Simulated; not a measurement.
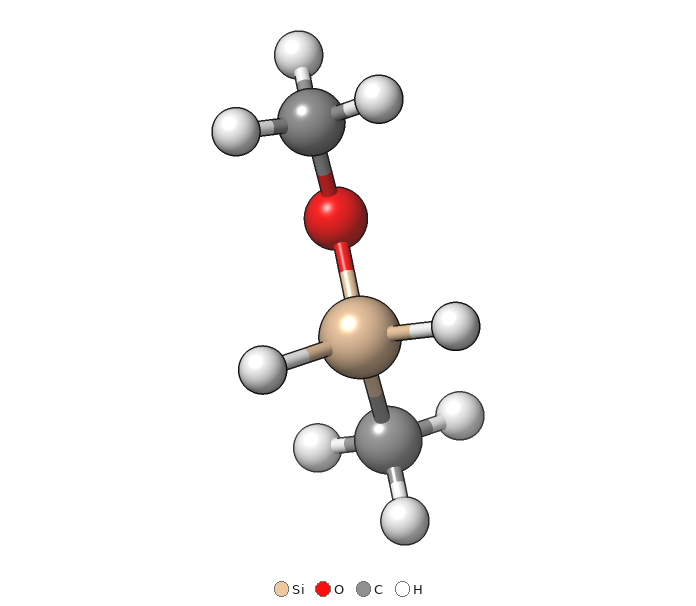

A ball-and-stick model of a molecule.

The computed structure is the end point of a PBE0-D4/def2-TZVP optimisation.

Description:

Formula C₂H₈OSi. The point group is Cs. Coordination: 1 Si tetrahedral; 1 O bent; 2 C tetrahedral.

Cost: the PBE0-D4/def2-TZVP run behind this (12 atoms in its input) needed 47 s of wall time on 4 threads of Arm Neoverse V1. The host was shared, and the program was a development build.
